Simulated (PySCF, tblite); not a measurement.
# C6H8Cl3GaO3Ti, an adsorbate on a surface model (gallia monomer): infrared bands, NMR shifts, interaction energy and electronic excitations, part 3 of 4

tblite 0.8.0 and PySCF 2.14.0. Atoms count from 0, parts from 1. Earlier steps stand in the parts before.

### 5 Counterpoise and decomposition: PBE0-D3(BJ)/def2-SVP

The job: settings as JSON, then the geometry in Å.

```
{"job": {"kind": "inter", "xc": "PBE0", "basis": "def2-SVP", "disp": "d3bj", "pairs": false}, "charge": 0, "multiplicity": 1, "parts": [{"atoms": "0-9", "charge": 0, "multiplicity": 1}, {"atoms": "10-21", "charge": 0, "multiplicity": 1}]}
O      2.163667     0.142793     1.433174
Ga     0.805999    -0.618113     0.655669
O     -0.486182    -1.416997     1.594916
O      0.830336    -1.817147    -0.735480
Ti    -0.772062    -1.698651    -1.223483
Cl    -2.884578    -1.795246    -0.796194
Cl    -0.871485    -1.411924    -3.358712
Cl    -0.567663     0.593034    -0.687072
H      2.896562     0.501214     0.932875
H     -0.600863    -1.365405     2.543642
C      1.392172    -4.492522    -1.708810
C      1.387815    -4.589580    -0.324819
C      0.196569    -4.491503     0.378952
C     -1.000160    -4.291918    -0.299938
C     -1.002215    -4.192868    -1.699501
C      0.204633    -4.296953    -2.399362
H      2.322056    -4.576661    -2.251848
H      2.315029    -4.744400     0.207126
H      0.196476    -4.582051     1.456420
H     -1.940441    -4.283858     0.245185
H     -1.947554    -4.159671    -2.246652
H      0.202928    -4.258073    -3.482968
```

With the program's defaults for keys left out, this is: PBE0-D3(BJ)/def2-SVP interaction energy, counterpoise and uncorrected, gas phase.

Log:

```text
part 1, own basis, geometry of the cluster
coarse grid: 54304 points
cycle   1  E = -4379.4730589546  dE =  7.592e-01  |g| = 1.578e+00  |ddm| = 4.011e+00
cycle   2  E = -4357.6088906060  dE =  2.186e+01  |g| = 9.053e+00  |ddm| = 5.463e+00
cycle   3  E = -4379.7419862628  dE = -2.213e+01  |g| = 1.196e+00  |ddm| = 4.829e+00
cycle   4  E = -4379.8878612313  dE = -1.459e-01  |g| = 7.028e-01  |ddm| = 1.278e+00
cycle   5  E = -4379.9960742418  dE = -1.082e-01  |g| = 1.681e-01  |ddm| = 5.778e-01
cycle   6  E = -4379.9996522170  dE = -3.578e-03  |g| = 1.114e-01  |ddm| = 2.133e-01
cycle   7  E = -4380.0027833081  dE = -3.131e-03  |g| = 2.765e-02  |ddm| = 7.893e-02
cycle   8  E = -4380.0029416254  dE = -1.583e-04  |g| = 5.776e-03  |ddm| = 2.109e-02
cycle   9  E = -4380.0029474030  dE = -5.778e-06  |g| = 2.729e-03  |ddm| = 6.261e-03
final grid: 106152 points
cycle  10  E = -4380.0029549792  dE =  6.390e-06  |g| = 6.286e-03  |ddm| = 6.098e-03
cycle  11  E = -4380.0029029047  dE =  5.207e-05  |g| = 1.726e-02  |ddm| = 1.492e-02
cycle  12  E = -4380.0029607417  dE = -5.784e-05  |g| = 2.948e-03  |ddm| = 1.155e-02
cycle  13  E = -4380.0029628592  dE = -2.118e-06  |g| = 4.286e-04  |ddm| = 2.619e-03
cycle  14  E = -4380.0029629059  dE = -4.676e-08  |g| = 4.814e-05  |ddm| = 4.019e-04
cycle  15  E = -4380.0029629064  dE = -4.402e-10  |g| = 8.148e-06  |ddm| = 4.004e-05
converged SCF energy = -4380.0029629064

part 2, own basis, geometry of the cluster
coarse grid: 10240 points
cycle   1  E = -231.7388497599  dE =  8.793e-01  |g| = 2.948e-01  |ddm| = 4.277e+00
cycle   2  E = -231.7415681464  dE = -2.718e-03  |g| = 2.956e-01  |ddm| = 8.364e-01
cycle   3  E = -231.7655009487  dE = -2.393e-02  |g| = 1.843e-02  |ddm| = 3.547e-01
cycle   4  E = -231.7655058422  dE = -4.894e-06  |g| = 1.645e-02  |ddm| = 4.265e-02
cycle   5  E = -231.7655786737  dE = -7.283e-05  |g| = 5.202e-03  |ddm| = 2.364e-02
cycle   6  E = -231.7655865625  dE = -7.889e-06  |g| = 1.698e-04  |ddm| = 6.022e-03
final grid: 99480 points
cycle   7  E = -231.8006846243  dE = -2.151e-05  |g| = 6.150e-03  |ddm| = 2.620e-02
cycle   8  E = -231.8006845609  dE =  6.342e-08  |g| = 6.332e-03  |ddm| = 1.444e-02
cycle   9  E = -231.8006955218  dE = -1.096e-05  |g| = 2.270e-04  |ddm| = 7.302e-03
cycle  10  E = -231.8006955328  dE = -1.093e-08  |g| = 6.187e-05  |ddm| = 3.619e-04
cycle  11  E = -231.8006955333  dE = -5.865e-10  |g| = 3.975e-05  |ddm| = 1.041e-04
cycle  12  E = -231.8006955338  dE = -4.233e-10  |g| = 8.739e-06  |ddm| = 4.761e-05
converged SCF energy = -231.8006955338

part 1, own basis, relaxed alone
coarse grid: 54304 points
cycle   1  E = -4379.5448487455  dE =  7.475e-01  |g| = 1.538e+00  |ddm| = 4.016e+00
cycle   2  E = -4359.8628377316  dE =  1.968e+01  |g| = 8.938e+00  |ddm| = 5.220e+00
cycle   3  E = -4379.7630577172  dE = -1.990e+01  |g| = 1.198e+00  |ddm| = 4.574e+00
cycle   4  E = -4379.9015698038  dE = -1.385e-01  |g| = 7.233e-01  |ddm| = 1.300e+00
cycle   5  E = -4380.0191147662  dE = -1.175e-01  |g| = 1.532e-01  |ddm| = 5.891e-01
cycle   6  E = -4380.0230254804  dE = -3.911e-03  |g| = 8.002e-02  |ddm| = 1.801e-01
cycle   7  E = -4380.0245739328  dE = -1.548e-03  |g| = 2.185e-02  |ddm| = 5.751e-02
cycle   8  E = -4380.0246685256  dE = -9.459e-05  |g| = 6.640e-03  |ddm| = 1.933e-02
cycle   9  E = -4380.0246768292  dE = -8.304e-06  |g| = 1.426e-03  |ddm| = 5.910e-03
final grid: 106152 points
cycle  10  E = -4380.0246379501  dE =  5.909e-07  |g| = 2.307e-03  |ddm| = 2.675e-03
cycle  11  E = -4380.0246345332  dE =  3.417e-06  |g| = 4.626e-03  |ddm| = 4.830e-03
cycle  12  E = -4380.0246384981  dE = -3.965e-06  |g| = 1.405e-03  |ddm| = 3.770e-03
cycle  13  E = -4380.0246389396  dE = -4.415e-07  |g| = 1.328e-04  |ddm| = 9.988e-04
cycle  14  E = -4380.0246389422  dE = -2.586e-09  |g| = 1.737e-05  |ddm| = 8.249e-05
cycle  15  E = -4380.0246389423  dE = -4.366e-11  |g| = 1.215e-05  |ddm| = 2.699e-05
converged SCF energy = -4380.0246389423

part 2, own basis, relaxed alone
coarse grid: 10240 points
cycle   1  E = -231.7372163005  dE =  9.520e-01  |g| = 3.052e-01  |ddm| = 4.370e+00
cycle   2  E = -231.7399493307  dE = -2.733e-03  |g| = 3.066e-01  |ddm| = 8.772e-01
cycle   3  E = -231.7656131293  dE = -2.566e-02  |g| = 1.538e-02  |ddm| = 3.701e-01
cycle   4  E = -231.7656614875  dE = -4.836e-05  |g| = 4.039e-03  |ddm| = 3.370e-02
cycle   5  E = -231.7656655734  dE = -4.086e-06  |g| = 2.094e-04  |ddm| = 5.822e-03
final grid: 99480 points
cycle   6  E = -231.8008803458  dE = -2.116e-05  |g| = 6.284e-03  |ddm| = 2.944e-02
cycle   7  E = -231.8008801823  dE =  1.635e-07  |g| = 6.501e-03  |ddm| = 1.512e-02
cycle   8  E = -231.8008916681  dE = -1.149e-05  |g| = 3.075e-04  |ddm| = 7.590e-03
cycle   9  E = -231.8008916818  dE = -1.369e-08  |g| = 1.952e-04  |ddm| = 5.619e-04
cycle  10  E = -231.8008916929  dE = -1.112e-08  |g| = 2.503e-05  |ddm| = 2.463e-04
cycle  11  E = -231.8008916930  dE = -1.580e-10  |g| = 9.273e-06  |ddm| = 3.742e-05
converged SCF energy = -231.8008916930

cluster
final grid: 205632 points
cycle   1  E = -4611.8089014965  dE = -3.302e-02  |g| = 2.149e-01  |ddm| = 2.048e+00
cycle   2  E = -4611.7523765161  dE =  5.652e-02  |g| = 5.240e-01  |ddm| = 8.128e-01
cycle   3  E = -4611.8179262045  dE = -6.555e-02  |g| = 1.123e-01  |ddm| = 5.775e-01
cycle   4  E = -4611.8206925169  dE = -2.766e-03  |g| = 2.466e-02  |ddm| = 1.251e-01
cycle   5  E = -4611.8208478035  dE = -1.553e-04  |g| = 9.005e-03  |ddm| = 3.781e-02
cycle   6  E = -4611.8208643724  dE = -1.657e-05  |g| = 5.161e-03  |ddm| = 1.565e-02
cycle   7  E = -4611.8208708784  dE = -6.506e-06  |g| = 1.176e-03  |ddm| = 6.379e-03
cycle   8  E = -4611.8208712079  dE = -3.295e-07  |g| = 3.818e-04  |ddm| = 1.665e-03
cycle   9  E = -4611.8208712463  dE = -3.838e-08  |g| = 1.328e-04  |ddm| = 4.901e-04
cycle  10  E = -4611.8208712510  dE = -4.725e-09  |g| = 4.504e-05  |ddm| = 1.772e-04
cycle  11  E = -4611.8208712513  dE = -2.829e-10  |g| = 3.169e-05  |ddm| = 7.894e-05
cycle  12  E = -4611.8208712516  dE = -2.738e-10  |g| = 4.568e-06  |ddm| = 4.669e-05
converged SCF energy = -4611.8208712516

part 1 in the basis of the cluster
final grid: 205632 points
cycle   1  E = -4380.0114583905  dE = -8.510e-03  |g| = 1.454e-02  |ddm| = 1.202e+00
cycle   2  E = -4380.0112924977  dE =  1.659e-04  |g| = 3.199e-02  |ddm| = 6.089e-02
cycle   3  E = -4380.0115127374  dE = -2.202e-04  |g| = 9.974e-03  |ddm| = 3.540e-02
cycle   4  E = -4380.0115340988  dE = -2.136e-05  |g| = 3.150e-03  |ddm| = 1.035e-02
cycle   5  E = -4380.0115357378  dE = -1.639e-06  |g| = 1.386e-03  |ddm| = 3.300e-03
cycle   6  E = -4380.0115361454  dE = -4.077e-07  |g| = 4.155e-04  |ddm| = 1.706e-03
cycle   7  E = -4380.0115361866  dE = -4.112e-08  |g| = 6.064e-05  |ddm| = 4.395e-04
cycle   8  E = -4380.0115361874  dE = -8.440e-10  |g| = 1.463e-05  |ddm| = 7.389e-05
converged SCF energy = -4380.0115361874

part 2 in the basis of the cluster
final grid: 205632 points
cycle   1  E = -231.8028091324  dE = -2.113e-03  |g| = 4.341e-03  |ddm| = 3.733e-01
cycle   2  E = -231.8028204877  dE = -1.136e-05  |g| = 2.219e-03  |ddm| = 1.944e-02
cycle   3  E = -231.8028216799  dE = -1.192e-06  |g| = 1.059e-03  |ddm| = 3.720e-03
cycle   4  E = -231.8028219828  dE = -3.029e-07  |g| = 1.605e-04  |ddm| = 1.580e-03
cycle   5  E = -231.8028219877  dE = -4.880e-09  |g| = 8.697e-05  |ddm| = 2.827e-04
cycle   6  E = -231.8028219899  dE = -2.221e-09  |g| = 1.194e-05  |ddm| = 1.139e-04
cycle   7  E = -231.8028219900  dE = -3.638e-11  |g| = 4.718e-06  |ddm| = 1.959e-05
converged SCF energy = -231.8028219900

Interaction energy (kcal/mol)
  counterpoise      -11.695
  uncorrected       -18.418
  dispersion part    -7.608
  deformation        13.601
  binding             1.906

Decomposition of the uncorrected value (kcal/mol)
  electrostatic     -27.442
  Pauli              44.860
  orbital           -28.229
  dispersion         -7.608

Charge of each part in the cluster: -0.139 0.139
```

It took 2.9 min on 1 thread of Intel Xeon Platinum 8488C, shared host; peak memory 1.2 GiB.

Contacts at this geometry (a selection, picked against the atoms' radii; other short pairs can be missing):

| atoms | distance (Å) | kind (by distance and angle) | angle (°) |
| --- | --- | --- | --- |
| Ti4···C14 | 2.55 | bonding distance | – |
| Ti4···C13 | 2.76 | inside the van der Waals sum | – |
| Ti4···C15 | 3.01 | inside the van der Waals sum | – |

The decomposition goes in steps from the parts' own densities: electrostatics between them unchanged, then the rise on making their orbitals orthogonal (called Pauli here; it holds the exchange-correlation between the parts too, so it can be small or negative at long range), then orbital relaxation, then the dispersion term. Charges of the parts share the cluster's density out in proportion to the parts' own densities.

The SCF energies in the log hold no dispersion term; the tabulated energies do.

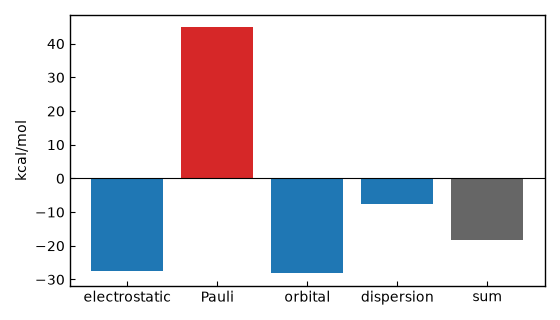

The terms of the uncorrected interaction energy.

The parts:

| part | SMILES | deformation (kcal/mol) | HOMO alone (eV) | charge in the cluster (e) |
| --- | --- | --- | --- | --- |
| 1 | [OH][Ga]([OH])[O][Ti]([Cl])([Cl])[Cl] | 13.46 | -8.70 | -0.139 |
| 2 | c1ccccc1 | 0.14 | -7.29 | 0.139 |

### 6 TDDFT and polarisability: KT2/def2-SVP

The job, as its differences from that of step 5:

```diff
@@ -1,2 +1,2 @@
-{"job": {"kind": "inter", "xc": "PBE0", "basis": "def2-SVP", "disp": "d3bj", "pairs": false}, "charge": 0, "multiplicity": 1, "parts": [{"atoms": "0-9", "charge": 0, "multiplicity": 1}, {"atoms": "10-21", "charge": 0, "multiplicity": 1}]}
+{"job": {"kind": "uv", "xc": "KT2", "basis": "def2-SVP", "nstates": 10, "ntriplets": 4, "tda": false, "scf": {"aux": "def2-universal-jkfit"}}, "charge": 0, "multiplicity": 1, "parts": [{"atoms": "0-9", "charge": 0, "multiplicity": 1}, {"atoms": "10-21", "charge": 0, "multiplicity": 1}]}
 O      2.163667     0.142793     1.433174
```

Method: TDDFT KT2/def2-SVP, vertical, gas phase, core orbitals frozen in the response.

Log:

```text
final grid: 205632 points
cycle   1  E = -4643.3050529858  dE =  1.732e+00  |g| = 1.670e+00  |ddm| = 6.845e+00
cycle   2  E = -4621.5954980201  dE =  2.171e+01  |g| = 8.936e+00  |ddm| = 6.308e+00
cycle   3  E = -4642.8427592955  dE = -2.125e+01  |g| = 2.069e+00  |ddm| = 5.750e+00
cycle   4  E = -4641.9684797845  dE =  8.743e-01  |g| = 3.258e+00  |ddm| = 3.911e+00
cycle   5  E = -4643.7536695935  dE = -1.785e+00  |g| = 7.374e-01  |ddm| = 1.835e+00
cycle   6  E = -4643.8113190250  dE = -5.765e-02  |g| = 5.092e-01  |ddm| = 8.302e-01
cycle   7  E = -4643.8707324030  dE = -5.941e-02  |g| = 1.784e-01  |ddm| = 4.881e-01
cycle   8  E = -4643.8757713324  dE = -5.039e-03  |g| = 8.604e-02  |ddm| = 1.826e-01
cycle   9  E = -4643.8772062290  dE = -1.435e-03  |g| = 3.568e-02  |ddm| = 1.045e-01
cycle  10  E = -4643.8775495382  dE = -3.433e-04  |g| = 9.074e-03  |ddm| = 4.529e-02
cycle  11  E = -4643.8775695540  dE = -2.002e-05  |g| = 2.037e-03  |ddm| = 1.120e-02
cycle  12  E = -4643.8775699716  dE = -4.176e-07  |g| = 1.597e-03  |ddm| = 4.209e-03
cycle  13  E = -4643.8775706450  dE = -6.734e-07  |g| = 4.153e-04  |ddm| = 2.050e-03
cycle  14  E = -4643.8775706853  dE = -4.025e-08  |g| = 1.450e-04  |ddm| = 4.934e-04
cycle  15  E = -4643.8775706908  dE = -5.518e-09  |g| = 3.650e-05  |ddm| = 1.836e-04
cycle  16  E = -4643.8775706904  dE =  3.865e-10  |g| = 5.393e-05  |ddm| = 1.011e-04
cycle  17  E = -4643.8775706909  dE = -4.748e-10  |g| = 3.498e-05  |ddm| = 6.351e-05
cycle  18  E = -4643.8775706911  dE = -2.419e-10  |g| = 1.044e-05  |ddm| = 3.083e-05
converged SCF energy = -4643.8775706911

Static polarisability (au): isotropic 154.188, principal 137.520 152.591 172.453

Singlet excitations
state   eV       nm        f      main configurations
  1   2.6341    470.7   0.00066   H->L 0.97
  2   2.9910    414.5   0.01342   H-2->L 0.50, H-1->L 0.48
  3   3.0186    410.7   0.00770   H-3->L 0.48, H-1->L 0.28, H-2->L 0.22
  4   3.0712    403.7   0.01394   H-3->L 0.50, H-2->L 0.26, H-1->L 0.19
  5   3.2016    387.3   0.00159   H-4->L 0.95
  6   3.2282    384.1   0.00146   H->L+1 0.96
  7   3.4828    356.0   0.00247   H-5->L 0.89
  8   3.5350    350.7   0.00098   H->L+2 0.78, H-1->L+1 0.18
  9   3.5642    347.9   0.00144   H-1->L+1 0.71, H->L+2 0.17
 10   3.6277    341.8   0.00092   H-6->L 0.62, H-2->L+1 0.30

Triplet excitations (Tamm-Dancoff, eV): 2.5716 2.8265 2.8941 2.9480

== part 1 alone, relaxed ==
final grid: 106152 points
cycle   1  E = -4407.0860766647  dE =  8.307e-01  |g| = 1.608e+00  |ddm| = 4.136e+00
cycle   2  E = -4385.5656548791  dE =  2.152e+01  |g| = 8.774e+00  |ddm| = 5.881e+00
cycle   3  E = -4406.7489784488  dE = -2.118e+01  |g| = 1.880e+00  |ddm| = 5.079e+00
cycle   4  E = -4406.2211737651  dE =  5.278e-01  |g| = 2.694e+00  |ddm| = 2.914e+00
cycle   5  E = -4407.5237308328  dE = -1.303e+00  |g| = 5.978e-01  |ddm| = 1.410e+00
cycle   6  E = -4407.5674538611  dE = -4.372e-02  |g| = 3.775e-01  |ddm| = 5.205e-01
cycle   7  E = -4407.6001972970  dE = -3.274e-02  |g| = 1.497e-01  |ddm| = 3.360e-01
cycle   8  E = -4407.6039064010  dE = -3.709e-03  |g| = 6.010e-02  |ddm| = 1.278e-01
cycle   9  E = -4407.6046480837  dE = -7.417e-04  |g| = 1.903e-02  |ddm| = 5.601e-02
cycle  10  E = -4407.6047345750  dE = -8.649e-05  |g| = 7.362e-03  |ddm| = 2.075e-02
cycle  11  E = -4407.6047466621  dE = -1.209e-05  |g| = 1.404e-03  |ddm| = 6.945e-03
cycle  12  E = -4407.6047466258  dE =  3.624e-08  |g| = 1.454e-03  |ddm| = 2.865e-03
cycle  13  E = -4407.6047471600  dE = -5.341e-07  |g| = 2.213e-04  |ddm| = 1.483e-03
cycle  14  E = -4407.6047471697  dE = -9.692e-09  |g| = 1.091e-04  |ddm| = 2.780e-04
cycle  15  E = -4407.6047471733  dE = -3.652e-09  |g| = 2.951e-05  |ddm| = 1.480e-04
cycle  16  E = -4407.6047471734  dE = -5.730e-11  |g| = 2.425e-05  |ddm| = 4.316e-05
converged SCF energy = -4407.6047471734

Static polarisability (au): isotropic 89.814, principal 63.802 89.379 116.259

Singlet excitations
state   eV       nm        f      main configurations
  1   2.9812    415.9   0.00613   H->L 0.99
  2   3.3154    374.0   0.00208   H->L+1 0.99
  3   3.4678    357.5   0.00280   H-1->L 0.98
  4   3.5943    344.9   0.00058   H-2->L 0.98
  5   3.6781    337.1   0.00003   H->L+2 1.00
  6   3.8331    323.5   0.00071   H-1->L+1 0.95
  7   3.9143    316.7   0.00038   H-3->L 0.94
  8   4.0158    308.7   0.00416   H-2->L+1 0.84
  9   4.1201    300.9   0.00306   H-4->L 0.71, H-5->L 0.21
 10   4.2155    294.1   0.00042   H-1->L+2 0.96

Triplet excitations (Tamm-Dancoff, eV): 2.8938 3.2657 3.4312 3.5076

== part 2 alone, relaxed ==
final grid: 99480 points
cycle   1  E = -236.2009781100  dE =  7.723e-01  |g| = 4.311e-01  |ddm| = 4.808e+00
cycle   2  E = -236.1616575051  dE =  3.932e-02  |g| = 5.870e-01  |ddm| = 1.319e+00
cycle   3  E = -236.2594060718  dE = -9.775e-02  |g| = 3.244e-02  |ddm| = 8.311e-01
cycle   4  E = -236.2596638544  dE = -2.578e-04  |g| = 3.665e-03  |ddm| = 9.290e-02
cycle   5  E = -236.2596669300  dE = -3.076e-06  |g| = 6.300e-04  |ddm| = 6.360e-03
cycle   6  E = -236.2596668465  dE =  8.355e-08  |g| = 8.118e-04  |ddm| = 1.934e-03
cycle   7  E = -236.2596670571  dE = -2.106e-07  |g| = 2.639e-05  |ddm| = 1.019e-03
cycle   8  E = -236.2596670571  dE =  5.343e-12  |g| = 2.822e-05  |ddm| = 5.173e-05
converged SCF energy = -236.2596670571

Static polarisability (au): isotropic 58.203, principal 28.121 73.242 73.246

Singlet excitations
state   eV       nm        f      main configurations
  1   5.4833    226.1   0.00000   H-1->L 0.47, H->L+1 0.47
  2   6.2238    199.2   0.00000   H->L 0.46, H-1->L+1 0.46
  3   7.2866    170.2   0.54785   H-1->L+1 0.44, H->L 0.44
  4   7.2868    170.1   0.54808   H->L+1 0.44, H-1->L 0.44
  5   7.3125    169.6   0.00085   H->L+2 0.99
  6   7.3128    169.5   0.00083   H-1->L+2 0.99
  7   7.3631    168.4   0.00000   H-2->L 0.43, H-3->L+1 0.42
  8   7.4717    165.9   0.00008   H-2->L+1 0.28, H-3->L 0.26, H-2->L 0.23
  9   7.4717    165.9   0.00008   H-3->L+1 0.27, H-2->L 0.26, H-3->L 0.23
 10   7.5045    165.2   0.00675   H-3->L 0.43, H-2->L+1 0.41, H-3->L+1 0.08

Triplet excitations (Tamm-Dancoff, eV): 4.3113 4.8015 4.8016 5.1805
```

Run time: 3.6 min. Hardware: 1 thread of Intel Xeon Platinum 8488C, shared host; peak memory 1.9 GiB.

The orbitals next to the gap, with their largest atomic shares:

| orbital | eV | atoms |
| --- | --- | --- |
| HOMO−3 | -6.97 | Cl5 31 %, C11 11 %, C14 11 % |
| HOMO−2 | -6.94 | Cl5 41 %, Cl6 23 %, O2 9 % |
| HOMO−1 | -6.85 | C12 18 %, C15 15 %, C13 14 % |
| HOMO | -6.57 | O2 64 %, Cl7 6 %, Cl6 5 % |
| LUMO | -3.97 | Ti4 78 %, Cl6 10 % |
| LUMO+1 | -3.36 | Ti4 66 %, Cl5 8 %, O3 5 % |
| LUMO+2 | -3.05 | Ti4 71 %, Cl6 6 %, Cl5 5 % |

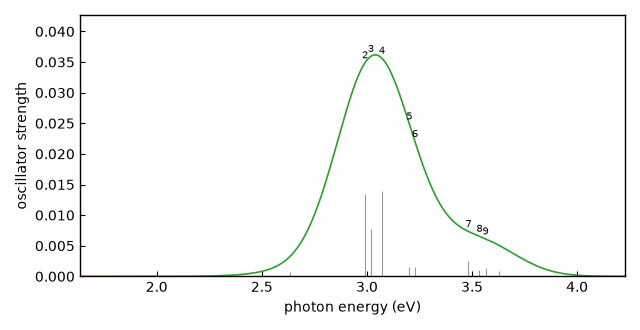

Absorption spectrum from the 10 singlet states computed; above the last one it falls off for lack of states. Lines are broadened to a width of 0.40 eV (Gaussian).

Ground-state properties from the same run:

| property | computed |
| --- | --- |
| dipole moment (D) | 4.19 |
| polarisability (Å³) | 22.85 |
| HOMO–LUMO gap (eV) | 2.60 |
| −ε(HOMO) (eV) | 6.57 |

What binding changes (parts relaxed alone, same level, their own basis):

| part | S1 alone (eV) | f | α alone (Å³) |
| --- | --- | --- | --- |
| 1 | 2.98 | 0.006 | 13.31 |
| 2 | 5.48 | 0.000 | 8.62 |

[end of part 3 of 4]
